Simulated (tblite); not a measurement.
# Run report: Ge$_{2}$H$_{4}$S$_{3}$O$_{2}$, geometry relaxation

System: Ge$_{2}$H$_{4}$S$_{3}$O$_{2}$, SMILES [OH][Ge][O][Ge]([SH])([SH])[SH].
Method: GFN2-xTB geometry optimisation, gas phase (tblite 0.8.0).

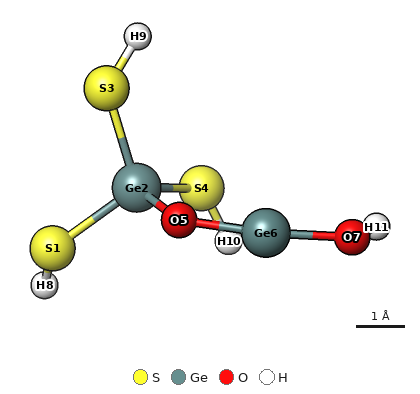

**Figure 1.** The starting structure (ball-and-stick view, seen at a tilt; atoms are numbered from 1 in the order of the input). Sticks mark near contacts. Bond lengths as drawn: Ge–O 1.84 to 1.87 Å, Ge–S 2.24 to 2.26 Å, H–O 0.99 Å and H–S 1.32 to 1.37 Å.

The input:
```
{"job": {"kind": "relax", "xc": "GFN2-xTB", "basis": "xTB"}, "charge": 0, "multiplicity": 1}
S     -1.774291     1.055922    -1.891292
Ge     0.057782     0.360021    -0.796865
S      1.800945     1.690580    -1.265885
S      0.557424    -1.743189    -1.450895
O     -0.281984     0.364560     1.022747
Ge     0.115695    -1.024039     2.204408
O      0.679909    -2.513166     3.129098
H     -2.555506     0.306447    -2.697889
H      3.068677     1.348981    -1.343649
H     -0.282596    -2.822957    -1.334170
H      1.084295    -3.317190     2.724511
```

The first line tells a small driver script what to run in tblite; the rest is the geometry in Å.

Hardware: 1 CPU thread, shared host.

Launched with:
```bash
OMP_NUM_THREADS=1 python <driver script> task.json out
```

Output:
```
step      E/eV     max force
  0    -650.07135    2.489
  1    -650.40266    2.069
  2    -651.02382    3.128
  3    -651.36309    2.709
  4    -651.70608    1.741
  5    -651.86354    1.547
  6    -652.00545    1.061
  7    -652.11475    1.050
  8    -652.26695    1.410
  9    -652.37860    1.532
 10    -652.47955    1.187
 11    -652.56340    0.721
 12    -652.58386    0.495
 13    -652.60143    0.363
 14    -652.61549    0.532
 15    -652.63976    0.699
 16    -652.66909    0.562
 17    -652.68974    0.404
 18    -652.70337    0.404
 19    -652.71438    0.399
 20    -652.72647    0.363
 21    -652.73936    0.413
 22    -652.75317    0.350
 23    -652.76547    0.284
 24    -652.77540    0.257
 25    -652.78045    0.154
 26    -652.78267    0.133
 27    -652.78464    0.143
 28    -652.78721    0.183
 29    -652.79081    0.270
 30    -652.79633    0.371
 31    -652.80454    0.393
 32    -652.81496    0.407
 33    -652.82253    0.620
 34    -652.82771    0.376
 35    -652.83431    0.268
 36    -652.83769    0.209
 37    -652.84121    0.225
 38    -652.84472    0.186
 39    -652.84863    0.168
 40    -652.85137    0.179
 41    -652.85114    0.348
 42    -652.85420    0.122
 43    -652.85550    0.139
 44    -652.85970    0.205
 45    -652.86195    0.149
 46    -652.86546    0.159
 47    -652.86730    0.097
 48    -652.86822    0.101
 49    -652.86907    0.092
 50    -652.87133    0.140
 51    -652.87393    0.135
 52    -652.87589    0.096
 53    -652.87676    0.097
 54    -652.87708    0.178
 55    -652.87753    0.056
 56    -652.87782    0.051
 57    -652.87830    0.070
 58    -652.87882    0.087
 59    -652.88000    0.111
 60    -652.88207    0.138
 61    -652.88440    0.141
 62    -652.88601    0.097
 63    -652.88658    0.208
 64    -652.88800    0.086
 65    -652.88864    0.078
 66    -652.89103    0.170
 67    -652.89336    0.225
 68    -652.89616    0.177
 69    -652.89861    0.116
 70    -652.89975    0.151
 71    -652.90069    0.240
 72    -652.90227    0.223
 73    -652.90394    0.178
 74    -652.90549    0.095
 75    -652.90619    0.099
 76    -652.90682    0.056
 77    -652.90715    0.042
 78    -652.90746    0.033
 79    -652.90763    0.043
 80    -652.90780    0.038
 81    -652.90798    0.032
 82    -652.90820    0.107
 83    -652.90847    0.039
 84    -652.90858    0.025
 85    -652.90862    0.017
 86    -652.90865    0.009
 87    -652.90867    0.009
 88    -652.90868    0.011
 89    -652.90871    0.015
 90    -652.90875    0.019
 91    -652.90883    0.023
 92    -652.90895    0.026
 93    -652.90909    0.025
 94    -652.90921    0.020
 95    -652.90929    0.018
 96    -652.90934    0.017
 97    -652.90938    0.016
 98    -652.90941    0.015
 99    -652.90944    0.015
100    -652.90947    0.019
101    -652.90952    0.024
102    -652.90959    0.028
103    -652.90964    0.021
104    -652.90968    0.014
105    -652.90970    0.009
106    -652.90971    0.008
```

Trajectory as extended XYZ (Å, eV, eV/Å), 20 of the 28 frames kept, from step=0 to step=106:
```
11
Properties=species:S:1:pos:R:3:forces:R:3 step=0 energy=-650.07135
S    -1.7743    1.0559   -1.8913   -0.7290   1.3100  -0.0270
Ge    0.0578    0.3600   -0.7969   -0.5200  -0.5630   0.6560
S     1.8009    1.6906   -1.2659   -0.6280   1.3920  -0.2240
S     0.5574   -1.7432   -1.4509    0.6900  -1.2260  -0.3370
O    -0.2820    0.3646    1.0227    0.5770  -0.1900  -2.1990
Ge    0.1157   -1.0240    2.2044   -0.7870   0.7420   1.8910
O     0.6799   -2.5132    3.1291    0.9520  -1.6140  -1.6390
H    -2.5555    0.3064   -2.6979    0.7490  -0.5300   0.3000
H     3.0687    1.3490   -1.3436    0.1470  -0.9790   0.1800
H    -0.2826   -2.8230   -1.3342   -0.0570   0.9940   0.2280
H     1.0843   -3.3172    2.7245   -0.3930   0.6620   1.1710
11
Properties=species:S:1:pos:R:3:forces:R:3 step=4 energy=-651.70608
S    -1.8759    1.2359   -1.8893    0.1570  -0.4730   0.0620
Ge    0.0132    0.2862   -0.8488    0.5000   0.3420  -1.2950
S     1.7534    1.8577   -1.2970    0.3670  -0.7060   0.0250
S     0.6999   -1.8752   -1.5042    0.0690   0.2800  -0.0440
O    -0.1998    0.2798    0.8188    0.0910  -1.1480   1.3060
Ge   -0.0014   -0.9141    2.5170    0.0510   0.1320  -0.0770
O     0.7095   -2.5130    2.9054    0.1900  -0.3930  -0.6810
H    -2.4172    0.2341   -2.6324    0.4910   0.2300   0.3920
H     2.9985    1.2172   -1.3098   -1.2850   0.1720   0.0890
H    -0.3315   -2.6923   -1.2886   -0.1170   0.3510   0.1090
H     1.1215   -3.4103    2.8291   -0.5120   1.2140   0.1140
11
Properties=species:S:1:pos:R:3:forces:R:3 step=12 energy=-652.58386
S    -1.7559    1.2013   -1.7605   -0.0450  -0.2590   0.1490
Ge    0.1029    0.2245   -0.8629    0.0520   0.0360  -0.2530
S     1.6168    1.8426   -1.3146    0.2160  -0.3940   0.2060
S     0.7489   -1.8046   -1.6179    0.0000   0.0040  -0.4010
O    -0.0583   -0.1983    0.8367   -0.0660   0.2790  -0.0020
Ge   -0.0404   -0.7781    2.5510   -0.0950   0.1050   0.2540
O     0.6566   -2.3681    2.5956   -0.0140   0.0320  -0.0090
H    -2.1777    0.1765   -2.5016    0.1160   0.0010   0.1000
H     2.6807    1.0315   -1.2416   -0.1940   0.1450   0.0150
H    -0.3544   -2.4170   -1.2126    0.0210   0.0360   0.0820
H     1.0510   -3.2046    2.8286    0.0110   0.0150  -0.1410
11
Properties=species:S:1:pos:R:3:forces:R:3 step=16 energy=-652.66909
S    -1.7467    1.1315   -1.6816   -0.2820   0.1560   0.1330
Ge    0.1198    0.1953   -0.8817    0.0180  -0.2150   0.1250
S     1.6136    1.7835   -1.2597   -0.0770   0.5060   0.0220
S     0.7254   -1.7917   -1.7540   -0.1960  -0.0120  -0.0890
O    -0.0610   -0.1619    0.8309    0.0040  -0.0230   0.2180
Ge   -0.0626   -0.7388    2.5839    0.0090   0.0520  -0.2450
O     0.6402   -2.3304    2.5654   -0.1810   0.3770  -0.0450
H    -2.1249    0.1475   -2.4735    0.0200  -0.2140  -0.1000
H     2.6552    1.0016   -1.2239    0.4340  -0.3540   0.0470
H    -0.3288   -2.3680   -1.1853    0.1380  -0.0630  -0.0290
H     1.0403   -3.1626    2.7796    0.1130  -0.2100  -0.0380
11
Properties=species:S:1:pos:R:3:forces:R:3 step=24 energy=-652.77540
S    -1.8836    1.0093   -1.5424    0.0700   0.0090   0.0910
Ge    0.1236    0.2165   -0.8659   -0.0440  -0.0580  -0.1130
S     1.7247    1.7796   -1.1566   -0.2500   0.0600   0.0160
S     0.5935   -1.7397   -1.9399   -0.0480   0.1280   0.1470
O    -0.0350   -0.1493    0.8410    0.0550   0.0380  -0.1050
Ge   -0.1009   -0.6524    2.5732    0.0300  -0.0820   0.0150
O     0.5946   -2.2389    2.5563   -0.0920   0.1550   0.1010
H    -2.0455    0.0680   -2.4619    0.0070  -0.0070  -0.0530
H     2.7179    0.9154   -1.1857    0.1470  -0.1870   0.0100
H    -0.2417   -2.4188   -1.1616    0.0750   0.0220  -0.0300
H     1.0228   -3.0838    2.6438    0.0500  -0.0770  -0.0790
11
Properties=species:S:1:pos:R:3:forces:R:3 step=28 energy=-652.78721
S    -1.8960    0.9815   -1.5131   -0.0720   0.0240  -0.0360
Ge    0.1161    0.2172   -0.8745   -0.0110   0.0530   0.0460
S     1.7241    1.7653   -1.1390    0.0920  -0.0900  -0.0470
S     0.5678   -1.7104   -1.9476    0.1320  -0.0900  -0.0880
O    -0.0227   -0.1381    0.8287    0.0370  -0.0420   0.0170
Ge   -0.1035   -0.6447    2.5651   -0.0300   0.0670   0.0000
O     0.5820   -2.2238    2.5851    0.0050  -0.0530   0.1390
H    -2.0369    0.0653   -2.4673    0.0090   0.0680   0.0100
H     2.7338    0.8931   -1.1788   -0.1620   0.0500   0.0220
H    -0.2163   -2.4296   -1.1612   -0.0120   0.0080   0.0550
H     1.0220   -3.0698    2.6028    0.0110   0.0050  -0.1170
11
Properties=species:S:1:pos:R:3:forces:R:3 step=36 energy=-652.83769
S    -1.9465    0.9651   -1.4647    0.0420  -0.0630  -0.0160
Ge    0.0941    0.2211   -0.8834    0.0510  -0.1170  -0.0080
S     1.7123    1.7382   -1.1636    0.0740   0.0230  -0.0520
S     0.6079   -1.7055   -1.9624   -0.0400   0.0200   0.0210
O     0.0483   -0.1977    0.8077   -0.0440  -0.0450   0.0370
Ge   -0.1107   -0.6238    2.5611   -0.0370   0.0570   0.1180
O     0.5513   -2.2128    2.7459    0.1050  -0.1660  -0.0550
H    -2.0085    0.1167   -2.4866   -0.0560   0.0790  -0.0140
H     2.6655    0.8113   -1.1417   -0.0240   0.0570   0.0080
H    -0.1527   -2.4126   -1.1390    0.0250  -0.0300  -0.0240
H     1.0094   -2.9941    2.4268   -0.0950   0.1850  -0.0150
11
Properties=species:S:1:pos:R:3:forces:R:3 step=40 energy=-652.85137
S    -1.9456    0.9223   -1.4275    0.0020   0.0230   0.0310
Ge    0.1107    0.1980   -0.8737   -0.0360   0.0770   0.0630
S     1.7258    1.7363   -1.1773   -0.1410  -0.0830   0.0120
S     0.5930   -1.6991   -1.9931    0.0370  -0.0830  -0.0030
O     0.0540   -0.2373    0.8189    0.0220  -0.0290   0.0290
Ge   -0.1174   -0.6086    2.5932   -0.0250   0.0710   0.0010
O     0.5455   -2.2036    2.7869   -0.0680   0.1330   0.0370
H    -2.0116    0.1460   -2.5026   -0.0030   0.0380  -0.0280
H     2.6489    0.7890   -1.1229    0.1260   0.0170  -0.0020
H    -0.1168   -2.4187   -1.1372    0.0060  -0.0510  -0.0270
H     0.9840   -2.9184    2.3353    0.0790  -0.1130  -0.1140
11
Properties=species:S:1:pos:R:3:forces:R:3 step=44 energy=-652.85970
S    -1.9467    0.9065   -1.4107   -0.0660   0.0480   0.0120
Ge    0.1084    0.1900   -0.8582   -0.0500  -0.1390  -0.0240
S     1.7142    1.7163   -1.1786    0.0720  -0.0260   0.0050
S     0.5877   -1.7056   -1.9981    0.0600  -0.0060   0.0070
O     0.0548   -0.2475    0.8328    0.0150   0.0030   0.0060
Ge   -0.1237   -0.5915    2.6063    0.0460  -0.0990   0.0200
O     0.5464   -2.1979    2.7934   -0.0850   0.1860   0.0060
H    -2.0207    0.1705   -2.5159    0.0460   0.0480   0.0250
H     2.6767    0.7985   -1.1188   -0.0450   0.0800   0.0000
H    -0.1019   -2.4444   -1.1457   -0.0280  -0.0630   0.0120
H     0.9752   -2.8889    2.2937    0.0340  -0.0310  -0.0690
11
Properties=species:S:1:pos:R:3:forces:R:3 step=52 energy=-652.87589
S    -1.9562    0.8970   -1.3449    0.0060  -0.0860  -0.0410
Ge    0.0949    0.1244   -0.8465    0.0160   0.0250   0.0140
S     1.6695    1.6865   -1.2006   -0.0510   0.0340   0.0090
S     0.6352   -1.7644   -1.9662   -0.0410  -0.0690   0.0120
O     0.0661   -0.3037    0.8432    0.0020   0.0290   0.0130
Ge   -0.1202   -0.5660    2.6288   -0.0090   0.0210   0.0080
O     0.5440   -2.1734    2.8035   -0.0200   0.0440   0.0110
H    -1.9890    0.2932   -2.5299    0.0070   0.0630   0.0270
H     2.6687    0.8236   -1.0953    0.0350  -0.0380   0.0080
H    -0.0857   -2.5403   -1.1662    0.0160   0.0380  -0.0330
H     0.9430   -2.7709    2.1742    0.0400  -0.0600  -0.0280
11
Properties=species:S:1:pos:R:3:forces:R:3 step=56 energy=-652.87782
S    -1.9582    0.8733   -1.3278   -0.0150  -0.0340   0.0060
Ge    0.0985    0.1150   -0.8444   -0.0040  -0.0030   0.0050
S     1.6673    1.6825   -1.1923    0.0120   0.0010  -0.0010
S     0.6255   -1.7754   -1.9776    0.0040   0.0020   0.0110
O     0.0616   -0.2958    0.8481    0.0240   0.0080   0.0110
Ge   -0.1226   -0.5556    2.6326    0.0030  -0.0080   0.0010
O     0.5432   -2.1655    2.7974    0.0060   0.0070  -0.0270
H    -1.9804    0.3108   -2.5291    0.0060   0.0300  -0.0400
H     2.6753    0.8245   -1.0904   -0.0200  -0.0010   0.0030
H    -0.0791   -2.5546   -1.1709   -0.0220   0.0070   0.0060
H     0.9393   -2.7533    2.1546    0.0060  -0.0110   0.0260
11
Properties=species:S:1:pos:R:3:forces:R:3 step=64 energy=-652.88800
S    -1.9836    0.7763   -1.3155   -0.0510  -0.0230   0.0210
Ge    0.1031    0.0910   -0.8437   -0.0700  -0.0160   0.0020
S     1.6292    1.6905   -1.2109    0.0550  -0.0460  -0.0480
S     0.6656   -1.8332   -1.9076   -0.0010   0.0110   0.0090
O     0.0891   -0.2481    0.8623   -0.0390  -0.0190   0.0100
Ge   -0.1115   -0.5572    2.6351    0.0260  -0.0260  -0.0150
O     0.5604   -2.1632    2.7757   -0.0030  -0.0010   0.0270
H    -1.9442    0.4753   -2.6083    0.0800   0.0080   0.0050
H     2.6386    0.8378   -1.0770    0.0010   0.0450  -0.0050
H    -0.1465   -2.5862   -1.1771    0.0000   0.0570  -0.0060
H     0.9703   -2.7770    2.1672    0.0030   0.0110  -0.0010
11
Properties=species:S:1:pos:R:3:forces:R:3 step=68 energy=-652.89616
S    -2.0204    0.7120   -1.3100    0.0750  -0.0600  -0.1490
Ge    0.0869    0.0780   -0.8368   -0.0310   0.0490  -0.0240
S     1.6140    1.6710   -1.2565   -0.0610   0.0290  -0.0210
S     0.6866   -1.8367   -1.8854   -0.0490  -0.0260   0.0250
O     0.0913   -0.2650    0.8676   -0.0330   0.0040   0.0000
Ge   -0.0984   -0.5623    2.6434   -0.0240   0.0560   0.0310
O     0.5665   -2.1674    2.7896    0.0810  -0.1140  -0.0830
H    -1.8876    0.5569   -2.6302    0.0200   0.0370   0.1680
H     2.6241    0.8368   -1.0648    0.0490  -0.0210   0.0040
H    -0.1689   -2.5577   -1.1729    0.0170  -0.0070  -0.0360
H     0.9763   -2.7595    2.1561   -0.0430   0.0530   0.0850
11
Properties=species:S:1:pos:R:3:forces:R:3 step=72 energy=-652.90227
S    -2.0320    0.6375   -1.3276   -0.0370   0.0220  -0.1060
Ge    0.0762    0.0683   -0.8390    0.0850  -0.0540   0.0500
S     1.5863    1.6664   -1.2944    0.0460  -0.0200  -0.0060
S     0.7036   -1.8692   -1.8343   -0.0080   0.0200  -0.0040
O     0.0692   -0.2323    0.8769   -0.0160  -0.0120  -0.0040
Ge   -0.0843   -0.5662    2.6496    0.0220  -0.0570   0.0200
O     0.5846   -2.1795    2.7850   -0.0840   0.1890   0.0840
H    -1.8381    0.6662   -2.6452    0.0210   0.0050   0.0950
H     2.6213    0.8637   -1.0614   -0.0790   0.0420  -0.0140
H    -0.2163   -2.5660   -1.1850   -0.0140  -0.0270  -0.0050
H     1.0000   -2.7829    2.1756    0.0660  -0.1080  -0.1100
11
Properties=species:S:1:pos:R:3:forces:R:3 step=80 energy=-652.90780
S    -2.0381    0.5661   -1.3643    0.0030  -0.0100   0.0060
Ge    0.0708    0.0251   -0.8266   -0.0130   0.0000   0.0010
S     1.5286    1.6508   -1.3539   -0.0210   0.0170   0.0050
S     0.7359   -1.9322   -1.7557    0.0090   0.0240  -0.0200
O     0.0426   -0.2251    0.8941    0.0150   0.0070   0.0110
Ge   -0.0667   -0.5676    2.6685   -0.0060   0.0030   0.0030
O     0.6123   -2.1701    2.7775    0.0310  -0.0190  -0.0100
H    -1.7487    0.8316   -2.6312    0.0150   0.0020  -0.0180
H     2.5878    0.9124   -1.0566    0.0080  -0.0260   0.0050
H    -0.2715   -2.6010   -1.2164   -0.0180  -0.0230   0.0050
H     1.0173   -2.7842    2.1649   -0.0220   0.0240   0.0130
11
Properties=species:S:1:pos:R:3:forces:R:3 step=84 energy=-652.90858
S    -2.0401    0.5573   -1.3664    0.0040   0.0000  -0.0110
Ge    0.0682    0.0220   -0.8238   -0.0060   0.0040   0.0080
S     1.5232    1.6499   -1.3504    0.0120  -0.0170   0.0130
S     0.7320   -1.9311   -1.7617    0.0010   0.0000  -0.0090
O     0.0522   -0.2272    0.8973   -0.0080   0.0020   0.0090
Ge   -0.0695   -0.5647    2.6724    0.0080   0.0000  -0.0050
O     0.6200   -2.1642    2.7810    0.0010   0.0030   0.0090
H    -1.7352    0.8408   -2.6266   -0.0010  -0.0010   0.0000
H     2.5792    0.9037   -1.0532   -0.0150   0.0070  -0.0070
H    -0.2688   -2.6104   -1.2199   -0.0010   0.0000  -0.0050
H     1.0091   -2.7701    2.1513    0.0030   0.0020  -0.0020
11
Properties=species:S:1:pos:R:3:forces:R:3 step=92 energy=-652.90895
S    -2.0400    0.5558   -1.3774   -0.0150  -0.0010   0.0000
Ge    0.0621    0.0168   -0.8185    0.0180   0.0160  -0.0100
S     1.5178    1.6476   -1.3379   -0.0200  -0.0060   0.0070
S     0.7326   -1.9316   -1.7671   -0.0070   0.0200   0.0160
O     0.0398   -0.2284    0.9034   -0.0040  -0.0140   0.0010
Ge   -0.0577   -0.5609    2.6818   -0.0030   0.0090  -0.0070
O     0.6291   -2.1618    2.7878   -0.0010   0.0160   0.0100
H    -1.7243    0.8484   -2.6328    0.0060  -0.0020   0.0000
H     2.5712    0.8947   -1.0567    0.0200  -0.0100   0.0010
H    -0.2721   -2.6109   -1.2333   -0.0040  -0.0100  -0.0060
H     1.0119   -2.7636    2.1509    0.0090  -0.0160  -0.0110
11
Properties=species:S:1:pos:R:3:forces:R:3 step=96 energy=-652.90934
S    -2.0451    0.5626   -1.3860    0.0080  -0.0020   0.0030
Ge    0.0546    0.0202   -0.8159   -0.0090   0.0000   0.0110
S     1.5183    1.6469   -1.3142    0.0050   0.0110  -0.0030
S     0.7291   -1.9208   -1.7714    0.0040  -0.0050  -0.0010
O     0.0287   -0.2358    0.9047   -0.0080  -0.0030  -0.0040
Ge   -0.0451   -0.5537    2.6862   -0.0060  -0.0080  -0.0080
O     0.6359   -2.1576    2.7924    0.0130   0.0110   0.0020
H    -1.7190    0.8394   -2.6425   -0.0020   0.0000   0.0010
H     2.5686    0.8784   -1.0618    0.0060  -0.0040  -0.0010
H    -0.2731   -2.6118   -1.2477   -0.0050   0.0020  -0.0020
H     1.0175   -2.7618    2.1562   -0.0060  -0.0010   0.0020
11
Properties=species:S:1:pos:R:3:forces:R:3 step=104 energy=-652.90968
S    -2.0460    0.5658   -1.3939    0.0100  -0.0030   0.0050
Ge    0.0499    0.0208   -0.8126    0.0000  -0.0040   0.0020
S     1.5202    1.6485   -1.2967   -0.0010  -0.0080   0.0050
S     0.7304   -1.9182   -1.7710   -0.0030   0.0060   0.0050
O     0.0078   -0.2426    0.9064    0.0020   0.0020  -0.0060
Ge   -0.0434   -0.5532    2.6895    0.0000  -0.0120  -0.0030
O     0.6585   -2.1476    2.7988   -0.0020   0.0000  -0.0040
H    -1.7131    0.8373   -2.6497   -0.0030   0.0020  -0.0040
H     2.5688    0.8687   -1.0704   -0.0020   0.0020  -0.0030
H    -0.2822   -2.6072   -1.2648   -0.0020   0.0020  -0.0030
H     1.0195   -2.7664    2.1645    0.0010   0.0130   0.0070
11
Properties=species:S:1:pos:R:3:forces:R:3 step=106 energy=-652.90971
S    -2.0453    0.5682   -1.3934    0.0050  -0.0010  -0.0020
Ge    0.0497    0.0211   -0.8123   -0.0020  -0.0030   0.0020
S     1.5210    1.6480   -1.2928   -0.0030   0.0030   0.0000
S     0.7302   -1.9166   -1.7721    0.0000   0.0000   0.0000
O     0.0068   -0.2441    0.9061    0.0010   0.0010  -0.0020
Ge   -0.0433   -0.5533    2.6896   -0.0040  -0.0030  -0.0020
O     0.6598   -2.1466    2.7998   -0.0040   0.0010   0.0020
H    -1.7153    0.8343   -2.6515   -0.0010   0.0000   0.0040
H     2.5691    0.8668   -1.0714    0.0040  -0.0040  -0.0010
H    -0.2816   -2.6071   -1.2665   -0.0030   0.0030  -0.0020
H     1.0193   -2.7649    2.1646    0.0070   0.0030   0.0000
```

Summary:

```csv
quantity,value
outcome,converged
total energy,−652.9097 eV
wall time,4.6 s
peak memory,0.17 GiB
```

Hardware: one thread of Arm Neoverse V2. The machine was shared with other jobs.
